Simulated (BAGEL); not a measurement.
**BH (SMILES [BH]) at FCI/6-31G(d) (density fitting with qzvpp-jkfit, spherical functions)**

Aim: the vertical electron affinity of BH at FCI/6-31G* (density fitting with qzvpp-jkfit, spherical functions), from 2 runs. 

The calculation is run with BAGEL 1.2.2.

3 further runs of the same task are left out: 3 set aside as unsound or not needed.

### 1 The system as given

BH has 2 atoms, charge 0, and is taken as a singlet. As SMILES, `[BH]`. The bond length is the measured one.

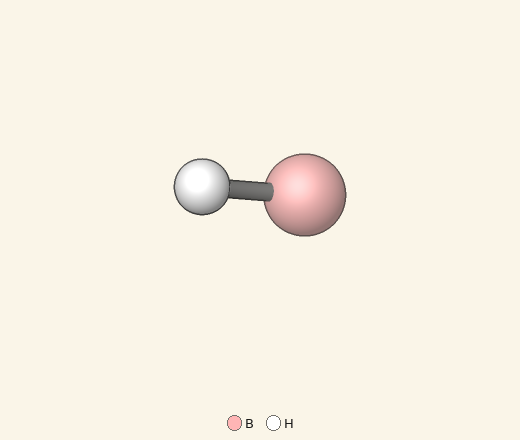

Viewed from a chosen angle; boron pink, hydrogen white.

### 2 The energy at FCI/6-31G(d) (density fitting with qzvpp-jkfit, spherical functions)

fci.json

```json
{ "bagel" : [

{
  "title" : "molecule",
  "basis" : "6-31gs.json",
  "df_basis" : "qzvpp-jkfit",
  "angstrom" : true,
  "geometry" : [
    { "atom" : "B", "xyz" : [    0.000000,    0.000000,    0.000000 ] },
    { "atom" : "H", "xyz" : [    0.000000,    0.000000,    1.232400 ] }
  ]
},
{
  "title" : "hf",
  "charge" : 0
},
{
  "title" : "fci",
  "nstate" : 1,
  "charge" : 0,
  "ncore" : 1
}

]}
```

The basis set 6-31G* is read from a file made from the Basis Set Exchange's data (not shown).

The run is started by

```sh
$ BAGEL_NUM_THREADS=1 BAGEL fci.json > fci.out
```

Log:

```text
* using 1 threads per process

  ===============================================================
  ===============================================================

  *** Geometry ***

  { "atom" : "B", "xyz" : [      0.000000,      0.000000,      0.000000 ] },
  { "atom" : "H", "xyz" : [      0.000000,      0.000000,      2.328898 ] },

  Number of auxiliary basis functions:       93

  Since a DF basis is specified, we compute 2- and 3-index integrals:
    o Being stored without compression. Storage requirement is 0.000 GB

  Number of basis functions:       16
  Number of electrons      :        6

    * METHOD: MOLECULE                             0.01

  *** RHF ***

  === Nuclear Repulsion ===
     2.1469377259

      * DIIS with orbital gradients will be used.

  === RHF iteration (6-31gs.json) ===
      0        -25.10676045          0.01239802           0.00
      1        -25.11664183          0.00383005           0.00
      2        -25.11795773          0.00037169           0.00
      3        -25.11797964          0.00006235           0.00
      4        -25.11798034          0.00000442           0.00
      5        -25.11798034          0.00000029           0.00
      6        -25.11798034          0.00000004           0.00
      7        -25.11798034          0.00000000           0.00
    * SCF iteration converged.

    * Permanent dipole moment:
           (    0.000000,     0.000000,    -0.578163) a.u.

    * METHOD: HF                                   0.03

  ---------------------------
        FCI calculation
  ---------------------------

  Performs exactly the same way as Knowles & Handy 1984 CPL

  o alpha-beta strings
      length:           210
  o size of the space
      determinant space:  11025
      spin-adapted space: 4200

  o single displacement lists (alpha)
      length:          2940
  o single displacement lists (beta)
      length:          2940
 Constructing space of all determinants that can formed by removing 1 electron from 2 alpha and 2 beta electrons.

 Space is made up of 4 determinants.
  o forming links

     guess   0:   closed 11.............      open ...............

  === FCI iteration ===

      0  0       -25.11798034     3.35e-03      0.01
      1  0       -25.19049629     1.18e-03      0.01
      2  0       -25.19733943     3.24e-04      0.01
      3  0       -25.19792449     9.47e-05      0.01
      4  0       -25.19796891     2.85e-05      0.01
      5  0       -25.19797241     6.25e-06      0.01
      6  0       -25.19797262     1.82e-06      0.01
      7  0       -25.19797264     5.84e-07      0.01
      8  0       -25.19797264     1.71e-07      0.01
      9  0       -25.19797264     5.00e-08      0.01
     10  0       -25.19797264     1.21e-08      0.01
     11  0       -25.19797264     2.55e-09      0.01
     12  0       -25.19797264     5.27e-10      0.01
     13  0       -25.19797264     1.10e-10      0.01
     14  0 *     -25.19797264     2.11e-11      0.01

     * ci vector, state   0, <S^2> = -0.0000
       22.............     0.9555261448
       2..2...........    -0.1284748616
       2.2............    -0.1284748616
       ab.2...........    -0.0544493149
       ba.2...........    -0.0544493149
       ba2............    -0.0544493149
       ab2............    -0.0544493149
       2...2..........    -0.0528502959
       .22............    -0.0509570016
       .2.2...........    -0.0509570016

    * METHOD: FCI                                  0.11

  ===============================================================
```

Wall time 0.26 s (1 thread of Arm Neoverse V1, shared host).

### 3 The doublet anion

calc.json

```json
{ "bagel" : [

{
  "title" : "molecule",
  "basis" : "6-31gs.json",
  "df_basis" : "qzvpp-jkfit",
  "angstrom" : true,
  "geometry" : [
    { "atom" : "B", "xyz" : [       0.000000,       0.000000,       0.000000 ] },
    { "atom" : "H", "xyz" : [       0.000000,       0.000000,       1.232400 ] }
  ]
},

{ "title" : "hf" },

{ "title" : "fci", "nstate" : 1, "charge" : -1, "ncore" : 1, "nspin" : 1 }

]}
```

The basis set 6-31G* is read from a file made from the Basis Set Exchange's data (not shown).

The run is started by

```sh
$ BAGEL_NUM_THREADS=1 BAGEL calc.json > calc.out
```

Log:

```text
* using 1 threads per process

  ===============================================================
  ===============================================================

  *** Geometry ***

  { "atom" : "B", "xyz" : [      0.000000,      0.000000,      0.000000 ] },
  { "atom" : "H", "xyz" : [      0.000000,      0.000000,      2.328898 ] },

  Number of auxiliary basis functions:       93

  Since a DF basis is specified, we compute 2- and 3-index integrals:
    o Being stored without compression. Storage requirement is 0.000 GB

  Number of basis functions:       16
  Number of electrons      :        6

    * METHOD: MOLECULE                             0.01

  *** RHF ***

  === Nuclear Repulsion ===
     2.1469377259

      * DIIS with orbital gradients will be used.

  === RHF iteration (6-31gs.json) ===
      0        -25.10676045          0.01239802           0.00
      1        -25.11664183          0.00383005           0.00
      2        -25.11795773          0.00037169           0.00
      3        -25.11797964          0.00006235           0.00
      4        -25.11798034          0.00000442           0.00
      5        -25.11798034          0.00000029           0.00
      6        -25.11798034          0.00000004           0.00
      7        -25.11798034          0.00000000           0.00
    * SCF iteration converged.

    * Permanent dipole moment:
           (    0.000000,     0.000000,    -0.578163) a.u.

    * METHOD: HF                                   0.02

  ---------------------------
        FCI calculation
  ---------------------------

  Performs exactly the same way as Knowles & Handy 1984 CPL

  o alpha-beta strings
      length:           560
  o size of the space
      determinant space:  47775
      spin-adapted space: 27300

  o single displacement lists (alpha)
      length:         17745
  o single displacement lists (beta)
      length:          2940
 Constructing space of all determinants that can formed by removing 1 electron from 3 alpha and 2 beta electrons.

 Space is made up of 4 determinants.
  o forming links

     guess   0:   closed 11.............      open ...1...........

  === FCI iteration ===

      0  0       -25.03567776     1.91e-03      0.04
      1  0       -25.12674387     7.34e-04      0.03
      2  0       -25.13762272     2.11e-04      0.03
      3  0       -25.13847546     6.72e-05      0.03
      4  0       -25.13856752     2.10e-05      0.03
      5  0       -25.13857484     5.32e-06      0.03
      6  0       -25.13857531     1.43e-06      0.03
      7  0       -25.13857535     4.93e-07      0.03
      8  0       -25.13857535     1.69e-07      0.03
      9  0       -25.13857535     5.88e-08      0.03
     10  0       -25.13857535     1.82e-08      0.03
     11  0       -25.13857535     6.58e-09      0.03
     12  0       -25.13857535     2.55e-09      0.03
     13  0       -25.13857535     1.13e-09      0.04
     14  0       -25.13857535     3.66e-10      0.03
     15  0       -25.13857535     1.11e-10      0.03
     16  0 *     -25.13857535     2.97e-11      0.03

     * ci vector, state   0, <S^2> = 0.7500
       22.a...........    -0.9520733439
       2.2a...........     0.1419209805
       2a.a....b......    -0.0664151190
       2b.a....a......     0.0652278732
       2..a2..........    -0.0612984667
       ab2a...........     0.0609463672
       ba2a...........     0.0552171263
       a2.ab..........     0.0537459722
       .22a...........     0.0501658376

    * METHOD: FCI                                  0.61

  ===============================================================
```

Run time: 0.79 s. Hardware: 1 thread of Arm Neoverse V1, shared host.

### 4 Summary of results

At FCI/6-31G* (density fitting with qzvpp-jkfit, spherical functions), 1 core orbital frozen:

```
                                         quantity         value
                         singlet BH: total energy  -25.19797 Eh
                      doublet anion: total energy  -25.13858 Eh
vertical electron affinity (to the doublet anion)     -1.616 eV
```

What this shows: The anion lies 1.62 eV (156 kJ/mol) above the neutral: the electron isn't bound at this level, and such a value depends on the basis. Without diffuse functions anions come out too high.
